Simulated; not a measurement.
# Geometry relaxation of Sr2Al (part 1 of 2)

The run: geometry relaxation of Sr2Al (I4/mmm, 3 atoms in the cell). Method and program: DFT PBE, scalar-relativistic, plane waves, PAW, no spin polarisation.

The structure was built on a prototype by a generator; it need not be a known phase. It belongs to a series of runs on one base structure; here: MoSi2 (C11b) type (I4/mmm, No. 139). Figures and captions count atoms from 1; the log counts them from 0 in places.

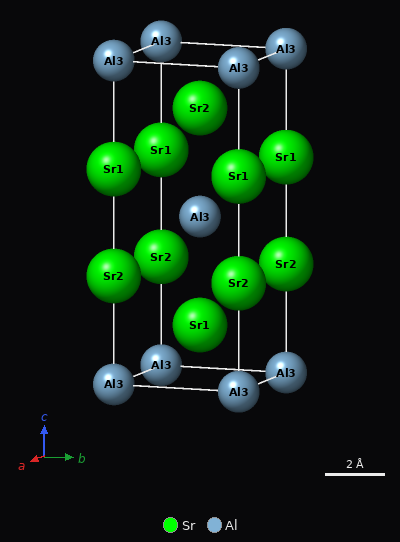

*The input geometry (spheres-only view of the cell 2 times as large as that of the calculation, set on its symmetry axes, seen slightly off an axis; atoms are numbered from 1 in the order of the input).*

## Results in brief

| quantity | value |
| --- | --- |
| outcome | converged |
| space group (tolerance 0.01 Å) | I4/mmm (139) |
| electrons treated | 23 |
| free energy | −7626.1995 eV |
| Fermi energy | 5.842 eV |
| gap on the k-point mesh | none (metallic) |
| pressure | 0.06 GPa |
| final volume | 115.09 Å³ |
| largest force (length of the vector) at the end | 0.029 eV/Å |
| final cell | a = 7.718 Å, b = 7.718 Å, c = 7.718 Å, α = 149.93°, β = 149.93°, γ = 43.04° |
| hardware | 1 thread of Arm Neoverse V1, 24 GiB of memory available, shared host |
| wall time | 36 s |
| peak memory | 0.36 GiB |

## Input file
```yaml
crystal:
  lattice:
    - [-2.2788753788, 2.2788753788, 5.5903661636]
    - [2.2788753788, -2.2788753788, 5.5903661636]
    - [2.2788753788, 2.2788753788, -5.5903661636]
  atoms:
    - { symbol: Sr, position: [0.665, 0.665, 0.0] }
    - { symbol: Sr, position: [0.335, 0.335, 0.0] }
    - { symbol: Al, position: [0.0, 0.0, 0.0] }
basis:
  ecutwfc: 420
kpoints:
  mp_grid: { grid: [6, 6, 6] }
hamiltonian:
  xc: pbe
scf:
  occupations: { method: gaussian, width: 0.1 }
  lower_state_search: "off"
output:
  forces: true
  stress: true
  eigenvalues: true
relax:
  adjacent_minimum: "off"
  f_tol: 0.04
  max_steps: 70
  cell: { stress_tol: 0.4 }
```

Command:
```bash
dft run input.yaml --threads 1 --pin off --max-ram 2560MiB --backend cpu --events-out ev --progress --plain --runs-dir out
```

## Log
```
basis.fft_grid_basis auto: the FFT boxes are laid along the combinations [[1, 0, 1], [0, 1, 1], [0, 0, 1]] of the cell's own vectors, 4.558, 4.558 and 6.453 Å long. The dense box has 32×32×45 points. Along the cell's own vectors, as sized, it would have 45×45×45, 1.98 times as many. Of the 16 symmetry operations that the crystal satisfies within crystal.symmetry.tolerance (time reversal apart; of a slab, those that keep its plane) the dense box along the cell's own vectors carries 16, and the one as laid loses 12 of those. basis.fft_grid_basis: typed keeps the cell's own vectors: state it where this run's energies or levels are differenced outside the engine with another run's, or held beside a run that keeps those vectors.
Engine: dft, aarch64-unknown-linux-gnu
Pseudopotentials: kind: paw
Pseudopotential: Sr, paw, valence charge 10, recommended cutoff 420 eV (normal), Sr.paw
Pseudopotential: Al, paw, valence charge 3, recommended cutoff 420 eV (normal), Al.paw
Functional definition: PBE
  parameter kappa = 0.804
  parameter beta = 0.06672455060314922
  exchange = pbe_x(kappa = kappa, mu = beta*pi^2/3)
  correlation = pbe_c(beta = beta)
Crystal: 3 atoms, lattice volume = 116.129 Å³
Basis set: ecut = 420 eV, 2299 PW (Γ), FFT grids on a1+a3, a2+a3, a3, exchange–correlation on 64×64×90 points (8 copies of the dense FFT grid, shifted against one another)
Bands: 16, of which v1, the nominal top of the filled ones, is band 12 counted from 1 (11 counted from 0)
Symmetry: 16 space group operations
Space group: I4/mmm (ITA 139), of the structure as read, at distance tolerance 4.9e-5 Å
k-points: 30 of 216
Non-local potential: Sr, projectors of the file, l = 0: 3, l = 1: 2, l = 2: 2
Non-local potential: Al, projectors of the file, l = 0: 2, l = 1: 2, l = 2: 1
PAW form: soft (Blöchl's): semilocal exchange-correlation on the pseudo side does not see the compensation charge
PAW one-centre angular grid: Sr, 110 points (default); XC on 64 Gauss nodes
PAW one-centre angular grid: Al, 110 points (default); XC on 64 Gauss nodes
Initial density: superposition of atomic densities (neutral atoms: chi_scale 0, normalization atom), corrected by the library's trained network
Initial wavefunctions: pseudopotential atomic-orbital guess
Functional: x = pbe(κ = 0.804, μ = 0.2195149727645171), c = pbe(β = 0.06672455060314922)
SCF iter   1: F=—  HF=-7625.665514 eV  |F-HF|=—  |Δ(HF+E_count)|=         —  Δρ=1.52e-3  dr2=7.53e-3  ethr=1.77e-3  ⟨swp⟩=9.8  Hψ=3472  notcnv=0
preconditioner: auto → Kerker (q_TF=auto, 2.083 Å⁻¹)  [metal: Δε(μ)=0.010 eV  Ē_g=3.387 eV  σ=0.100 eV  W_gap=0.06  n_scr=14 (ndim 8)  ℏωp=9.1 eV  f_vac=0.000  D(μ)=4.04/eV (n_scr^D=32)]
SCF iter   2: F=—  HF=-7625.665961 eV  |F-HF|=—  |Δ(HF+E_count)|=   4.47e-4  Δρ=9.26e-4  dr2=2.33e-3  ethr=3.27e-5  ⟨swp⟩=1.9  Hψ=863  notcnv=0
SCF iter   3: F=—  HF=-7625.665850 eV  |F-HF|=—  |Δ(HF+E_count)|=   1.10e-4  Δρ=2.79e-4  dr2=1.52e-4  ethr=1.01e-5  ⟨swp⟩=2.1  Hψ=599  notcnv=0
SCF iter   4: F=—  HF=-7625.665853 eV  |F-HF|=—  |Δ(HF+E_count)|=   2.47e-6  Δρ=7.24e-5  dr2=1.23e-5  ethr=6.62e-7  ⟨swp⟩=2.3  Hψ=739  notcnv=0
SCF iter   5: F=—  HF=-7625.665816 eV  |F-HF|=—  |Δ(HF+E_count)|=   3.63e-5  Δρ=2.84e-5  dr2=1.01e-6  ethr=5.36e-8  ⟨swp⟩=2.2  Hψ=594  notcnv=0
SCF iter   6: F=-7625.665816 eV  HF=-7625.665816 eV  |F-HF|=1.13e-9  |Δ(HF+E_count)|=   1.32e-8  Δρ=3.40e-6  dr2=1.59e-8  ethr=4.35e-10  ⟨swp⟩=6.5  Hψ=2961  notcnv=0
SCF 1 converged in 6 iterations: F = -7625.665816 eV  dr2 = 1.59e-8
  greatest PAW one-centre occupation: 0.988 electrons in one spin orbital (limit 2), on the Sr atom at site 1 (counted from 0), in its partial waves of l = 0
relax step   1: F+E_penalty+E_count = -7625.66581645 eV  Δ(F+E_penalty+E_count) = +0.000e0 eV  max|allowed force component| = 6.037e-1 eV/Å  Δτ_max = 0.0000 Å  P = -1.135 GPa  Ω = 116.129 Å³  (6 SCF iters, dr2 threshold 1.00e-7 eV, accepted)
Crystal: 3 atoms, lattice volume = 112.510 Å³
Basis set: ecut = 420 eV, 2187 PW (Γ), FFT grids on a1+a3, a2+a3, a3, exchange–correlation on 64×64×90 points (8 copies of the dense FFT grid, shifted against one another)
Initial density: handed on by an earlier stage of this run
Initial wavefunctions: those handed on with the density
iter 1 solved again at ethr=6.00e-4 eV; its pass at ethr=3.10e-3 eV (dr2=1.38e-1 eV) is discarded
SCF iter   1: F=—  HF=-7625.812029 eV  |F-HF|=—  |Δ(HF+E_count)|=         —  Δρ=5.21e-3  dr2=1.35e-1  ethr=6.00e-4  ⟨swp⟩=1.1  Hψ=3878  notcnv=0
preconditioner: auto → Kerker (q_TF=auto, 2.094 Å⁻¹)  [metal: Δε(μ)=0.040 eV  Ē_g=3.487 eV  σ=0.100 eV  W_gap=0.21  n_scr=14 (ndim 8)  ℏωp=9.3 eV  f_vac=0.000  D(μ)=3.98/eV (n_scr^D=32)]
SCF iter   2: F=—  HF=-7625.793269 eV  |F-HF|=—  |Δ(HF+E_count)|=   1.88e-2  Δρ=3.17e-3  dr2=5.39e-2  ethr=5.86e-4  ⟨swp⟩=1.0  Hψ=481  notcnv=0
SCF iter   3: F=—  HF=-7625.781260 eV  |F-HF|=—  |Δ(HF+E_count)|=   1.20e-2  Δρ=4.48e-4  dr2=3.99e-4  ethr=2.34e-4  ⟨swp⟩=2.1  Hψ=639  notcnv=0
SCF iter   4: F=—  HF=-7625.781348 eV  |F-HF|=—  |Δ(HF+E_count)|=   8.87e-5  Δρ=1.65e-4  dr2=7.60e-5  ethr=1.74e-6  ⟨swp⟩=2.3  Hψ=741  notcnv=0
SCF iter   5: F=—  HF=-7625.781322 eV  |F-HF|=—  |Δ(HF+E_count)|=   2.58e-5  Δρ=5.47e-5  dr2=3.10e-6  ethr=3.31e-7  ⟨swp⟩=2.2  Hψ=623  notcnv=0
SCF iter   6: F=-7625.781322 eV  HF=-7625.781322 eV  |F-HF|=2.63e-8  |Δ(HF+E_count)|=   4.14e-7  Δρ=9.69e-6  dr2=1.26e-7  ethr=1.30e-9  ⟨swp⟩=8.7  Hψ=2988  notcnv=0
SCF 2 converged in 6 iterations: F = -7625.781322 eV  dr2 = 1.26e-7
relax step   2: F+E_penalty+E_count = -7625.78132205 eV  Δ(F+E_penalty+E_count) = -1.155e-1 eV  max|allowed force component| = 1.208e-1 eV/Å  Δτ_max = 0.1242 Å  P = -0.749 GPa  Ω = 112.510 Å³  energy of the carried Pulay correction = +2.006e-4 eV  (6 SCF iters, dr2 threshold 3.00e-7 eV, accepted)
Crystal: 3 atoms, lattice volume = 106.014 Å³
Basis set: ecut = 420 eV, 2043 PW (Γ), FFT grids on a1+a3, a2+a3, a3, exchange–correlation on 64×64×90 points (8 copies of the dense FFT grid, shifted against one another)
iter 1 solved again at ethr=2.59e-4 eV; its pass at ethr=3.10e-3 eV (dr2=5.96e-2 eV) is discarded
SCF iter   1: F=—  HF=-7625.882620 eV  |F-HF|=—  |Δ(HF+E_count)|=         —  Δρ=3.82e-3  dr2=5.91e-2  ethr=2.59e-4  ⟨swp⟩=1.1  Hψ=4056  notcnv=0
preconditioner: auto → Kerker (q_TF=auto, 2.115 Å⁻¹)  [metal: Δε(μ)=0.028 eV  Ē_g=3.569 eV  σ=0.100 eV  W_gap=0.15  n_scr=14 (ndim 8)  ℏωp=9.5 eV  f_vac=0.000  D(μ)=3.00/eV (n_scr^D=24)]
SCF iter   2: F=—  HF=-7625.874649 eV  |F-HF|=—  |Δ(HF+E_count)|=   7.97e-3  Δρ=2.39e-3  dr2=2.54e-2  ethr=2.57e-4  ⟨swp⟩=1.0  Hψ=480  notcnv=0
SCF iter   3: F=—  HF=-7625.868519 eV  |F-HF|=—  |Δ(HF+E_count)|=   6.13e-3  Δρ=3.44e-4  dr2=2.38e-4  ethr=1.11e-4  ⟨swp⟩=2.0  Hψ=556  notcnv=0
SCF iter   4: F=—  HF=-7625.868460 eV  |F-HF|=—  |Δ(HF+E_count)|=   5.85e-5  Δρ=9.85e-5  dr2=1.45e-5  ethr=1.04e-6  ⟨swp⟩=2.4  Hψ=716  notcnv=0
SCF iter   5: F=—  HF=-7625.868460 eV  |F-HF|=—  |Δ(HF+E_count)|=   5.53e-8  Δρ=2.39e-5  dr2=6.61e-7  ethr=6.31e-8  ⟨swp⟩=2.5  Hψ=791  notcnv=0
SCF iter   6: F=-7625.868460 eV  HF=-7625.868460 eV  |F-HF|=1.35e-8  |Δ(HF+E_count)|=   2.90e-8  Δρ=5.65e-6  dr2=4.18e-8  ethr=1.30e-9  ⟨swp⟩=8.0  Hψ=2778  notcnv=0
SCF 3 converged in 6 iterations: F = -7625.868460 eV  dr2 = 4.18e-8
  greatest PAW one-centre occupation: 0.987 electrons in one spin orbital (limit 2), on the Sr atom at site 1 (counted from 0), in its partial waves of l = 0
relax step   3: F+E_penalty+E_count = -7625.86846023 eV  Δ(F+E_penalty+E_count) = -8.714e-2 eV  max|allowed force component| = 7.262e-2 eV/Å  Δτ_max = 0.0982 Å  P = +0.605 GPa  Ω = 106.014 Å³  energy of the carried Pulay correction = +5.772e-4 eV  (6 SCF iters, dr2 threshold 3.00e-7 eV, accepted)
Crystal: 3 atoms, lattice volume = 105.477 Å³
Basis set: ecut = 420 eV, 2015 PW (Γ), FFT grids on a1+a3, a2+a3, a3, exchange–correlation on 64×64×90 points (8 copies of the dense FFT grid, shifted against one another)
iter 1 solved again at ethr=2.71e-5 eV; its pass at ethr=3.10e-3 eV (dr2=6.24e-3 eV) is discarded
SCF iter   1: F=—  HF=-7625.961884 eV  |F-HF|=—  |Δ(HF+E_count)|=         —  Δρ=1.93e-3  dr2=6.44e-3  ethr=2.71e-5  ⟨swp⟩=3.0  Hψ=4376  notcnv=0
preconditioner: auto → Kerker (q_TF=auto, 2.117 Å⁻¹)  [metal: Δε(μ)=0.004 eV  Ē_g=3.595 eV  σ=0.100 eV  W_gap=0.02  n_scr=14 (ndim 8)  ℏωp=9.6 eV  f_vac=0.000  D(μ)=2.70/eV (n_scr^D=16)]
SCF iter   2: F=—  HF=-7625.961542 eV  |F-HF|=—  |Δ(HF+E_count)|=   3.43e-4  Δρ=1.18e-3  dr2=2.77e-3  ethr=2.71e-5  ⟨swp⟩=1.0  Hψ=480  notcnv=0
SCF iter   3: F=—  HF=-7625.961454 eV  |F-HF|=—  |Δ(HF+E_count)|=   8.72e-5  Δρ=2.07e-4  dr2=7.67e-5  ethr=1.20e-5  ⟨swp⟩=2.0  Hψ=565  notcnv=0
SCF iter   4: F=—  HF=-7625.961436 eV  |F-HF|=—  |Δ(HF+E_count)|=   1.87e-5  Δρ=4.44e-5  dr2=3.99e-6  ethr=3.34e-7  ⟨swp⟩=2.1  Hψ=610  notcnv=0
SCF iter   5: F=-7625.961436 eV  HF=-7625.961436 eV  |F-HF|=7.19e-9  |Δ(HF+E_count)|=   2.16e-7  Δρ=1.26e-5  dr2=1.51e-7  ethr=1.30e-9  ⟨swp⟩=5.7  Hψ=2968  notcnv=0
SCF 4 converged in 5 iterations: F = -7625.961436 eV  dr2 = 1.51e-7
relax step   4: F+E_penalty+E_count = -7625.96143552 eV  Δ(F+E_penalty+E_count) = -9.298e-2 eV  max|allowed force component| = 6.687e-2 eV/Å  Δτ_max = 0.0537 Å  P = +1.022 GPa  Ω = 105.477 Å³  energy of the carried Pulay correction = +6.093e-4 eV  (5 SCF iters, dr2 threshold 3.00e-7 eV, accepted)
Crystal: 3 atoms, lattice volume = 107.866 Å³
Basis set: ecut = 420 eV, 2097 PW (Γ), FFT grids on a1+a3, a2+a3, a3, exchange–correlation on 64×64×90 points (8 copies of the dense FFT grid, shifted against one another)
iter 1 solved again at ethr=2.44e-5 eV; its pass at ethr=3.10e-3 eV (dr2=5.61e-3 eV) is discarded
SCF iter   1: F=—  HF=-7626.042195 eV  |F-HF|=—  |Δ(HF+E_count)|=         —  Δρ=1.47e-3  dr2=5.61e-3  ethr=2.44e-5  ⟨swp⟩=1.7  Hψ=4014  notcnv=0
preconditioner: auto → Kerker (q_TF=auto, 2.109 Å⁻¹)  [metal: Δε(μ)=0.032 eV  Ē_g=3.613 eV  σ=0.100 eV  W_gap=0.18  n_scr=12 (ndim 8)  ℏωp=9.5 eV  f_vac=0.000  D(μ)=3.30/eV (n_scr^D=24)]
SCF iter   2: F=—  HF=-7626.042001 eV  |F-HF|=—  |Δ(HF+E_count)|=   1.94e-4  Δρ=8.90e-4  dr2=2.36e-3  ethr=2.44e-5  ⟨swp⟩=1.0  Hψ=480  notcnv=0
SCF iter   3: F=—  HF=-7626.041941 eV  |F-HF|=—  |Δ(HF+E_count)|=   6.02e-5  Δρ=1.91e-4  dr2=1.14e-4  ethr=1.03e-5  ⟨swp⟩=2.5  Hψ=723  notcnv=0
SCF iter   4: F=—  HF=-7626.041940 eV  |F-HF|=—  |Δ(HF+E_count)|=   3.03e-7  Δρ=4.13e-5  dr2=1.87e-6  ethr=4.97e-7  ⟨swp⟩=2.5  Hψ=655  notcnv=0
SCF iter   5: F=-7626.041941 eV  HF=-7626.041941 eV  |F-HF|=1.35e-8  |Δ(HF+E_count)|=   1.85e-7  Δρ=7.70e-6  dr2=9.32e-8  ethr=1.30e-9  ⟨swp⟩=8.2  Hψ=2929  notcnv=0
SCF 5 converged in 5 iterations: F = -7626.041941 eV  dr2 = 9.32e-8
relax step   5: F+E_penalty+E_count = -7626.04194061 eV  Δ(F+E_penalty+E_count) = -8.051e-2 eV  max|allowed force component| = 3.761e-2 eV/Å  Δτ_max = 0.0261 Å  P = +0.778 GPa  Ω = 107.866 Å³  energy of the carried Pulay correction = +4.676e-4 eV  (5 SCF iters, dr2 threshold 3.00e-7 eV, accepted)
Crystal: 3 atoms, lattice volume = 110.357 Å³
Basis set: ecut = 420 eV, 2153 PW (Γ), FFT grids on a1+a3, a2+a3, a3, exchange–correlation on 64×64×90 points (8 copies of the dense FFT grid, shifted against one another)
iter 1 solved again at ethr=4.36e-5 eV; its pass at ethr=3.10e-3 eV (dr2=1.00e-2 eV) is discarded
SCF iter   1: F=—  HF=-7626.110005 eV  |F-HF|=—  |Δ(HF+E_count)|=         —  Δρ=1.49e-3  dr2=9.91e-3  ethr=4.36e-5  ⟨swp⟩=2.1  Hψ=4041  notcnv=0
preconditioner: auto → Kerker (q_TF=auto, 2.101 Å⁻¹)  [metal: Δε(μ)=0.065 eV  Ē_g=3.573 eV  σ=0.100 eV  W_gap=0.35  n_scr=12 (ndim 8)  ℏωp=9.4 eV  f_vac=0.000  D(μ)=3.26/eV (n_scr^D=24)]
SCF iter   2: F=—  HF=-7626.109347 eV  |F-HF|=—  |Δ(HF+E_count)|=   6.58e-4  Δρ=9.16e-4  dr2=3.93e-3  ethr=4.31e-5  ⟨swp⟩=1.0  Hψ=480  notcnv=0
SCF iter   3: F=—  HF=-7626.108924 eV  |F-HF|=—  |Δ(HF+E_count)|=   4.24e-4  Δρ=1.81e-4  dr2=1.44e-4  ethr=1.71e-5  ⟨swp⟩=2.0  Hψ=580  notcnv=0
SCF iter   4: F=—  HF=-7626.108921 eV  |F-HF|=—  |Δ(HF+E_count)|=   2.46e-6  Δρ=4.82e-5  dr2=3.04e-6  ethr=6.24e-7  ⟨swp⟩=2.7  Hψ=768  notcnv=0
SCF iter   5: F=-7626.108921 eV  HF=-7626.108921 eV  |F-HF|=2.40e-8  |Δ(HF+E_count)|=   1.42e-7  Δρ=7.97e-6  dr2=1.15e-7  ethr=1.30e-9  ⟨swp⟩=8.5  Hψ=2930  notcnv=0
SCF 6 converged in 5 iterations: F = -7626.108921 eV  dr2 = 1.15e-7
relax step   6: F+E_penalty+E_count = -7626.10892134 eV  Δ(F+E_penalty+E_count) = -6.698e-2 eV  max|allowed force component| = 1.194e-2 eV/Å  Δτ_max = 0.0190 Å  P = +0.489 GPa  Ω = 110.357 Å³  energy of the carried Pulay correction = +3.231e-4 eV  (5 SCF iters, dr2 threshold 3.00e-7 eV, accepted)
Crystal: 3 atoms, lattice volume = 111.895 Å³
Basis set: ecut = 420 eV, 2235 PW (Γ), FFT grids on a1+a3, a2+a3, a3, exchange–correlation on 64×64×90 points (8 copies of the dense FFT grid, shifted against one another)
iter 1 solved again at ethr=3.66e-5 eV; its pass at ethr=3.10e-3 eV (dr2=8.42e-3 eV) is discarded
SCF iter   1: F=—  HF=-7626.158104 eV  |F-HF|=—  |Δ(HF+E_count)|=         —  Δρ=1.44e-3  dr2=8.24e-3  ethr=3.66e-5  ⟨swp⟩=1.7  Hψ=4018  notcnv=0
preconditioner: auto → Kerker (q_TF=auto, 2.096 Å⁻¹)  [metal: Δε(μ)=0.041 eV  Ē_g=3.574 eV  σ=0.100 eV  W_gap=0.23  n_scr=20 (ndim 8)  ℏωp=9.3 eV  f_vac=0.000  D(μ)=3.25/eV (n_scr^D=24)]
SCF iter   2: F=—  HF=-7626.157697 eV  |F-HF|=—  |Δ(HF+E_count)|=   4.07e-4  Δρ=8.87e-4  dr2=3.23e-3  ethr=3.58e-5  ⟨swp⟩=1.0  Hψ=480  notcnv=0
SCF iter   3: F=—  HF=-7626.157480 eV  |F-HF|=—  |Δ(HF+E_count)|=   2.18e-4  Δρ=1.47e-4  dr2=7.60e-5  ethr=1.40e-5  ⟨swp⟩=1.9  Hψ=551  notcnv=0
SCF iter   4: F=—  HF=-7626.157474 eV  |F-HF|=—  |Δ(HF+E_count)|=   5.83e-6  Δρ=4.41e-5  dr2=3.48e-6  ethr=3.30e-7  ⟨swp⟩=2.9  Hψ=799  notcnv=0
SCF iter   5: F=-7626.157473 eV  HF=-7626.157473 eV  |F-HF|=1.44e-8  |Δ(HF+E_count)|=   5.23e-7  Δρ=6.70e-6  dr2=7.83e-8  ethr=1.30e-9  ⟨swp⟩=8.4  Hψ=2899  notcnv=0
SCF 7 converged in 5 iterations: F = -7626.157473 eV  dr2 = 7.83e-8
relax step   7: F+E_penalty+E_count = -7626.15747331 eV  Δ(F+E_penalty+E_count) = -4.855e-2 eV  max|allowed force component| = 4.235e-2 eV/Å  Δτ_max = 0.0214 Å  P = +0.414 GPa  Ω = 111.895 Å³  energy of the carried Pulay correction = +2.353e-4 eV  (5 SCF iters, dr2 threshold 3.00e-7 eV, accepted)
Crystal: 3 atoms, lattice volume = 113.906 Å³
iter 1 solved again at ethr=2.17e-4 eV; its pass at ethr=3.10e-3 eV (dr2=5.00e-2 eV) is discarded
```
